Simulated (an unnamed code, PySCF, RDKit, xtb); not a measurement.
# C2H3O−: from the formula to a structure, part 2 of 2

Given the formula C2H3O− (charge -1) and nothing else, which arrangement of the atoms is the most stable in the gas at 298.15 K, and what are its properties?

xtb, the unnamed code and PySCF; isolated molecules. The steps go on from the part before.

**12. Density, orbitals and dipole (PBE0/def2-TZVPD)**

Contents of input.yaml:

```yaml
crystal:
  periodic: [false, false, false]
  atoms:
    - symbol: C
      position_ang: [-0.445624, 1.186231, 0.393384]
    - symbol: C
      position_ang: [0.534649, 0.211020, 0.477817]
    - symbol: O
      position_ang: [-0.577837, 2.276188, 1.030836]
    - symbol: H
      position_ang: [-1.243681, 0.939086, -0.380144]
    - symbol: H
      position_ang: [0.478761, -0.674889, -0.164496]
    - symbol: H
      position_ang: [1.373972, 0.303945, 1.178311]
basis:
  gaussian: {orbitals: def2-TZVPD}
total_charge: -1
hamiltonian: {xc: pbe0}
output: {forces: true, orbitals: {seedname: orbitals}}
```

Started as:

```
$ dft run input.yaml --threads 2 --pin off --max-ram 4350MiB --events-out events.jsonl --progress --plain --runs-dir runs
```

Log, shortened:

```text
Warning: RAYON_NUM_THREADS=2 ignored (pool sized by the plan → 2); use --threads N
Functional definition: PBE0
  name "PBE0"
[...]
685 factors; their error is unknown
[...]
mean field -4166.54562495 eV, -153.1177275310 hartree, gradient 2.9e-5 eV, S^2 0.000000; 0 other end points of the search recorded, 0 dependent functions left out
[...]
reference -4166.54565808 eV, -153.1177287483 hartree; 12, 12 occupied and 129, 129 virtual orbitals, 685 factors
Total energy: -4166.54565808 eV, -153.1177287483 hartree
Atom 0 at    -0.445624     1.186231     0.393384 Å, force     0.064127     0.072119     0.097470 eV/Å
Atom 1 at     0.534649     0.211020     0.477817 Å, force    -0.127416     0.113410    -0.020071 eV/Å
Atom 2 at    -0.577837     2.276188     1.030836 Å, force     0.045765    -0.494676    -0.300013 eV/Å
Atom 3 at    -1.243681     0.939086    -0.380144 Å, force     0.240246     0.078559     0.235611 eV/Å
Atom 4 at     0.478761    -0.674889    -0.164496 Å, force     0.011130     0.260366     0.184872 eV/Å
Atom 5 at     1.373972     0.303945     1.178311 Å, force    -0.233853    -0.029778    -0.197869 eV/Å
Dipole moment:     0.009458    -0.259885    -0.168779 e Å
```

Wall time 1.6 s (2 threads of Intel Xeon Platinum 8259CL at 2.50GHz (Skylake/Cascade Lake), shared host).

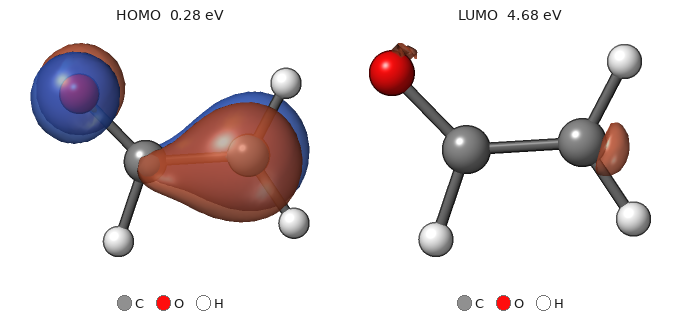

Frontier orbitals of this run, surfaces at ±0.2 Å^-3/2.

**13. Frequencies after a tight-binding relaxation (GFN2-xTB)**

Contents of start.xyz:

```xyz
6
c793
C     -0.445624     1.186231     0.393384
C      0.534649     0.211020     0.477817
O     -0.577837     2.276188     1.030836
H     -1.243681     0.939086    -0.380144
H      0.478761    -0.674889    -0.164496
H      1.373972     0.303945     1.178311
```

Started as:

```
$ xtb start.xyz --gfn 2 --ohess tight --chrg -1
```

Log, shortened:

```text
* xtb version 6.7.1
[...]
          :  # basis functions                  15          :
[...]
          :  # electrons                        18          :
[...]
          :  Hamiltonian                  GFN2-xTB          :
[...]
          :  net charge                         -1          :
          :  unpaired electrons                  0          :
[...]
   *** convergence criteria satisfied after 11 iterations ***
[...]
   *** GEOMETRY OPTIMIZATION CONVERGED AFTER 7 ITERATIONS ***
[...]
   *** convergence criteria satisfied after 3 iterations ***
[...]
         ::                     SUMMARY                     ::
         :::::::::::::::::::::::::::::::::::::::::::::::::::::
         :: total energy             -10.021300222210 Eh    ::
         :: gradient norm              0.000089295404 Eh/a0 ::
         :: HOMO-LUMO gap              4.833898363153 eV    ::
         ::.................................................::
         :: SCC energy               -10.134526045906 Eh    ::
         :: -> isotropic ES            0.178911473676 Eh    ::
         :: -> anisotropic ES          0.009459572348 Eh    ::
         :: -> anisotropic XC          0.001165209729 Eh    ::
         :: -> dispersion             -0.002662487494 Eh    ::
         :: repulsion energy           0.113225823697 Eh    ::
         :: add. restraining           0.000000000000 Eh    ::
         :: total charge              -1.000000000000 e     ::
         :::::::::::::::::::::::::::::::::::::::::::::::::::::
[...]
         9        2.0000           -0.0995602              -2.7092 (HOMO)
        10                          0.0780823               2.1247 (LUMO)
[...]
     #   Z          covCN         q      C6AA      α(0)
     1   6 C        2.751     0.164    24.435     8.094
     2   6 C        2.832    -0.217    33.769     9.523
     3   8 O        0.856    -0.654    27.493     7.030
     4   1 H        0.915    -0.143     7.332     4.235
     5   1 H        0.925    -0.087     5.127     3.541
     6   1 H        0.925    -0.064     4.441     3.295
[...]
          | TOTAL ENERGY              -10.021300222210 Eh   |
          | TOTAL ENTHALPY             -9.976137865823 Eh   |
          | TOTAL FREE ENERGY         -10.004738561598 Eh   |
          | GRADIENT NORM               0.000089206062 Eh/α |
[...]
```

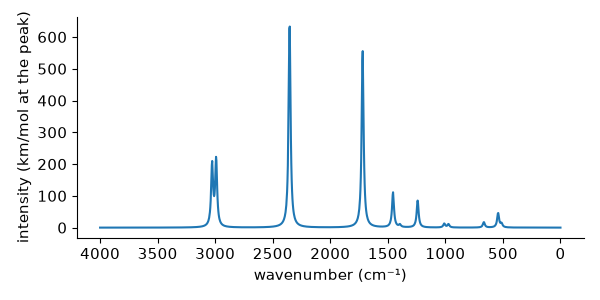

Harmonic infrared spectrum, unscaled, lines broadened by 10 cm⁻¹.

**14. Electronic excitations (TD-B3LYP/def2-SVPD)**

An in-house driver calls PySCF's response routines at TD-B3LYP/def2-SVPD; it has no typed input.

Log:

```text
coarse grid: 5120 points
cycle   1  E = -152.9236863746  dE =  2.598e-01  |g| = 8.685e-01  |ddm| = 3.066e+00
cycle   2  E = -150.8474558894  dE =  2.076e+00  |g| = 2.750e+00  |ddm| = 8.089e+01
cycle   3  E = -153.0567163422  dE = -2.209e+00  |g| = 3.890e-01  |ddm| = 8.078e+01
cycle   4  E = -153.0869155520  dE = -3.020e-02  |g| = 2.511e-01  |ddm| = 7.997e-01
cycle   5  E = -153.1029696015  dE = -1.605e-02  |g| = 2.772e-02  |ddm| = 2.557e-01
cycle   6  E = -153.1031404656  dE = -1.709e-04  |g| = 1.296e-02  |ddm| = 6.560e-02
cycle   7  E = -153.1031867848  dE = -4.632e-05  |g| = 3.561e-03  |ddm| = 2.460e-02
cycle   8  E = -153.1031893639  dE = -2.579e-06  |g| = 7.610e-04  |ddm| = 6.151e-03
final grid: 49744 points
cycle   9  E = -153.1362970929  dE = -1.068e-05  |g| = 3.403e-03  |ddm| = 5.274e-02
cycle  10  E = -153.1362880335  dE =  9.059e-06  |g| = 7.275e-03  |ddm| = 9.981e-03
cycle  11  E = -153.1362994692  dE = -1.144e-05  |g| = 8.231e-04  |ddm| = 8.796e-03
cycle  12  E = -153.1362996311  dE = -1.619e-07  |g| = 1.248e-04  |ddm| = 1.272e-03
cycle  13  E = -153.1362996356  dE = -4.502e-09  |g| = 2.228e-05  |ddm| = 2.746e-04
cycle  14  E = -153.1362996357  dE = -1.234e-10  |g| = 1.240e-05  |ddm| = 7.268e-05
converged SCF energy = -153.1362996357

Static polarisability (au): isotropic 45.380, principal 33.482 44.771 57.887

Singlet excitations
state   eV       nm        f      main configurations
  1   3.7635    329.4   0.02386   H->L 1.00
  2   4.1940    295.6   0.00299   H->L+1 1.00
  3   4.8115    257.7   0.01421   H-1->L 0.83, H-1->L+1 0.12
  4   5.1462    240.9   0.03016   H-1->L+1 0.87, H-1->L 0.10
  5   5.3990    229.6   0.00317   H->L+3 0.98
  6   5.5018    225.4   0.00007   H-1->L+2 0.98
  7   5.7142    217.0   0.24721   H->L+2 0.65, H->L+4 0.27
  8   6.0597    204.6   0.00245   H->L+5 0.98

Triplet excitations (Tamm-Dancoff, eV): 3.6317 3.9808 4.1446
```

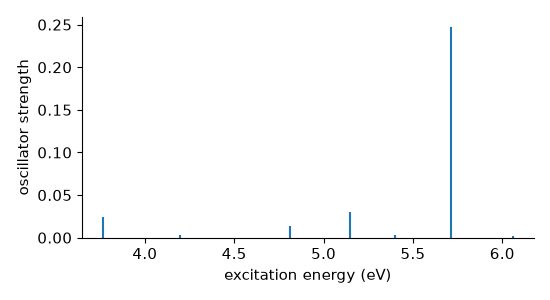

Vertical excitations as sticks.

The roots found:

```
excited state  energy (eV)  strength
            1        3.764    0.0239
            2        4.194    0.0030
            3        4.811    0.0142
            4        5.146    0.0302
            5        5.399    0.0032
            6        5.502    0.0001
            7        5.714    0.2472
            8        6.060    0.0024
```

**15. NMR shieldings (GIAO PBE0/pcSseg-1)**

An in-house driver calls PySCF's response routines at GIAO PBE0/pcSseg-1; it has no typed input.

Log:

```text
coarse grid: 5120 points
cycle   1  E = -152.8416913615  dE =  2.791e-01  |g| = 8.601e-01  |ddm| = 2.096e+00
cycle   2  E = -152.0629321819  dE =  7.788e-01  |g| = 2.032e+00  |ddm| = 5.867e+00
cycle   3  E = -152.9801617376  dE = -9.172e-01  |g| = 2.954e-01  |ddm| = 5.314e+00
cycle   4  E = -152.9990117767  dE = -1.885e-02  |g| = 1.428e-01  |ddm| = 3.888e-01
cycle   5  E = -153.0038206251  dE = -4.809e-03  |g| = 2.755e-02  |ddm| = 1.085e-01
cycle   6  E = -153.0039624216  dE = -1.418e-04  |g| = 1.225e-02  |ddm| = 2.706e-02
cycle   7  E = -153.0040025581  dE = -4.014e-05  |g| = 1.643e-03  |ddm| = 1.687e-02
cycle   8  E = -153.0040032281  dE = -6.700e-07  |g| = 2.229e-04  |ddm| = 3.193e-03
final grid: 49744 points
cycle   9  E = -153.0321815782  dE = -2.316e-07  |g| = 9.050e-03  |ddm| = 1.160e-02
cycle  10  E = -153.0321338597  dE =  4.772e-05  |g| = 1.795e-02  |ddm| = 2.098e-02
cycle  11  E = -153.0321967383  dE = -6.288e-05  |g| = 1.297e-03  |ddm| = 1.687e-02
cycle  12  E = -153.0321971555  dE = -4.172e-07  |g| = 2.022e-04  |ddm| = 1.621e-03
cycle  13  E = -153.0321971624  dE = -6.914e-09  |g| = 7.939e-05  |ddm| = 2.012e-04
cycle  14  E = -153.0321971640  dE = -1.584e-09  |g| = 1.547e-05  |ddm| = 7.518e-05
cycle  15  E = -153.0321971641  dE = -7.003e-11  |g| = 8.639e-07  |ddm| = 2.437e-05
converged SCF energy = -153.0321971641

GIAO shielding tensors (ppm)
atom      isotropic    diamagn.    paramagn.     s11        s22        s33       span
  0 C       13.348     245.010    -231.662   -103.233     57.443     85.833    189.066
  1 C      128.591     257.328    -128.738     52.499    139.543    193.730    141.232
  2 O      -11.310     399.800    -411.110   -216.552    -96.510    279.133    495.685
  3 H       23.233      29.932      -6.699     20.033     23.272     26.394      6.361
  4 H       29.961      33.767      -3.806     27.524     28.860     33.499      5.975
  5 H       28.986      32.303      -3.317     25.767     27.755     33.436      7.668
```

Isotropic shieldings (absolute, not shifts):

```
atoms  shielding (ppm)
   C1             13.3
   C2            128.6
   O3            -11.3
   H4            23.23
   H5            29.96
   H6            28.99
```

**16. One electron fewer at the same geometry (PBE0/def2-TZVPD)**

Contents of input.yaml:

```yaml
crystal:
  periodic: [false, false, false]
  atoms:
    - {symbol: C, position_ang: [-0.445624, 1.186231, 0.393384]}
    - {symbol: C, position_ang: [0.534649, 0.211020, 0.477817]}
    - {symbol: O, position_ang: [-0.577837, 2.276188, 1.030836]}
    - {symbol: H, position_ang: [-1.243681, 0.939086, -0.380144]}
    - {symbol: H, position_ang: [0.478761, -0.674889, -0.164496]}
    - {symbol: H, position_ang: [1.373972, 0.303945, 1.178311]}
basis:
  gaussian: {orbitals: def2-TZVPD}
magnetization: {spin_polarized: true, initial_magnetization: 1}
hamiltonian: {xc: pbe0}
```

Started as:

```
$ dft run input.yaml --threads 2 --pin off --max-ram 4350MiB --events-out events.jsonl --progress --plain --runs-dir runs
```

Log:

```text
Warning: RAYON_NUM_THREADS=2 ignored (pool sized by the plan → 2); use --threads N
Functional definition: PBE0
  name "PBE0"
  parameter a = 0.25
  parameter kappa = 0.804
  parameter beta = 0.06672455060314922
  exchange = (1 - a)*pbe_x(kappa = kappa, mu = beta*pi^2/3) + a*exact_x
  correlation = pbe_c(beta = beta)
685 factors; their error is unknown
mean field evaluation 1: about -4161.0327 eV, gradient 3.0e1 eV
mean field evaluation 2: about -4157.2355 eV, gradient 4.4e1 eV
mean field evaluation 4: about -4164.7126 eV, gradient 2.1e0 eV
mean field evaluation 8: about -4164.7411 eV, gradient 1.8e-1 eV
mean field evaluation 16: about -4164.7386 eV, gradient 2.6e-4 eV
mean field -4164.73855348 eV, -153.0513188791 hartree, gradient 1.8e-5 eV, S^2 0.780288; 2 other end points of the search recorded, 0 dependent functions left out
reference -4164.73858690 eV, -153.0513201074 hartree; 12, 11 occupied and 129, 130 virtual orbitals, 685 factors
Total energy: -4164.73858690 eV, -153.0513201074 hartree
```

It took 2.7 s on 2 threads of Intel Xeon Platinum 8259CL at 2.50GHz (Skylake/Cascade Lake), shared host.

Difference from the parent: 1.81 eV.

**17. The triplet at the same geometry (PBE0/def2-TZVPD)**

Changes to input.yaml since step 16:

```diff
@@ -11,3 +11,4 @@
   gaussian: {orbitals: def2-TZVPD}
-magnetization: {spin_polarized: true, initial_magnetization: 1}
+total_charge: -1
+magnetization: {spin_polarized: true, initial_magnetization: 2}
 hamiltonian: {xc: pbe0}
```

Started as:

```
$ dft run input.yaml --threads 2 --pin off --max-ram 4350MiB --events-out events.jsonl --progress --plain --runs-dir runs
```

Log, shortened:

```text
Warning: RAYON_NUM_THREADS=2 ignored (pool sized by the plan → 2); use --threads N
Functional definition: PBE0
  name "PBE0"
[...]
685 factors; their error is unknown
[...]
a density is far from that of the atoms, so the factors are made again for it
1010 factors; integrals over basis functions are off by at most 8.5e-4 eV
[...]
mean field -4163.47383872 eV, -153.0048414690 hartree, gradient 3.5e-5 eV, S^2 2.023979; 0 other end points of the search recorded, 0 dependent functions left out
reference -4163.47386532 eV, -153.0048424465 hartree; 13, 11 occupied and 128, 130 virtual orbitals, 1010 factors
Total energy: -4163.47386532 eV, -153.0048424465 hartree
```

Run time: 13 s. Hardware: 2 threads of Intel Xeon Platinum 8259CL at 2.50GHz (Skylake/Cascade Lake), shared host.

It lies 3.07 eV above the singlet.

**18. Stability of the closed-shell solution (PBE0/def2-SVP)**

Contents of run.py:

```python
# C=C[O-]
from pyscf import gto, dft

mol = gto.M(
    atom=[
    ('C', (-0.445624, 1.186231, 0.393384)),
    ('C', (0.534649, 0.211020, 0.477817)),
    ('O', (-0.577837, 2.276188, 1.030836)),
    ('H', (-1.243681, 0.939086, -0.380144)),
    ('H', (0.478761, -0.674889, -0.164496)),
    ('H', (1.373972, 0.303945, 1.178311)),
],
    verbose=3,
    charge=-1,
    max_memory=3100,
    basis='def2-svp',
    spin=0,
)

mf = dft.RKS(mol, xc='pbe0')
mf = mf.density_fit(auxbasis='def2-universal-jkfit')
mf.grids.level = 3
mf.max_cycle = 100
mf.kernel()
if not mf.converged:
    mf = mf.newton().run(mf.mo_coeff, mf.mo_occ)

etot = mf.e_tot
print('E(%s) = %.9f' % ('PBE0', etot))
mo_i, mo_e, stable_i, stable_e = mf.stability(internal=True, external=True, return_status=True)
print('stable: internal', stable_i, 'external', stable_e)
```

Started as:

```
$ OMP_NUM_THREADS=2 python run.py
```

Log:

```text
converged SCF energy = -152.924054243908
E(PBE0) = -152.924054244
<class 'pyscf.df.df_jk.DFRKS'> wavefunction is stable in the internal stability analysis
<class 'pyscf.df.df_jk.DFRKS'> wavefunction is stable in the real -> complex stability analysis
<class 'pyscf.df.df_jk.DFRKS'> wavefunction is stable in the RHF/RKS -> UHF/UKS stability analysis
stable: internal True external True
```

**19. Results**

What follows sums up all 2 parts.

| quantity | value |
| --- | --- |
| lowest structure found | C=C[O-], singlet, Cs |
| next finalist | C[C-]=O, singlet, 25.2 kcal/mol higher in G |
| share at equilibrium, among the finalists | 100.0 % |
| funnel | 23 starts, 11 minima at GFN2-xTB, 8 screening runs, 3 relaxed, 3 ranked |
| harmonic wavenumbers, lowest and highest (r2SCAN-D4/def2-SVPD) | 462 and 3172 cm⁻¹ |
| rotational constants, same geometry | 2.494, 0.3599, 0.3145 cm⁻¹ |
| HOMO energy (PBE0/def2-TZVPD) | 0.28 eV |
| LUMO energy (PBE0/def2-TZVPD) | 4.68 eV |
| HOMO–LUMO gap (to an unbound level, set by the basis) (PBE0/def2-TZVPD) | 4.40 eV |
| lowest excitation (TD-B3LYP/def2-SVPD) | 3.76 eV (f = 0.024) |
| strongest of the states computed, same level | 5.71 eV (f = 0.247) |
| lowest triplet excitation, same level, Tamm-Dancoff | 3.63 eV |
| vertical detachment energy | 1.81 eV |
| vertical triplet less singlet | +3.07 eV |

The search ends on `C=C[O-]`. The margin of 25.2 kcal/mol over the next finalist is beyond the usual error of the last level; it says nothing of structures that weren't ranked. GFN2-xTB, HF/STO-3G, r2SCAN-D4/def2-SVPD, r2SCAN-D4/def2-SVPD, relaxed, HF/def2-TZVPPD and MP2/def2-TZVPPD already put its bonding pattern lowest among the structures in one piece. A large T1 diagnostic among the finalists warns that one reference determinant may not suffice. It concerns: the finalist C[C-]=O (singlet); the finalist C=[C-]O (singlet). In an anion, excitations above the detachment energy lie in the continuum and hang on the basis, so they needn't be bound states. The search is not exhaustive (a finite list of starts, one conformer a finalist), so a lower isomer can't be ruled out. Patterns outside the rules of the enumeration were met only by chance.
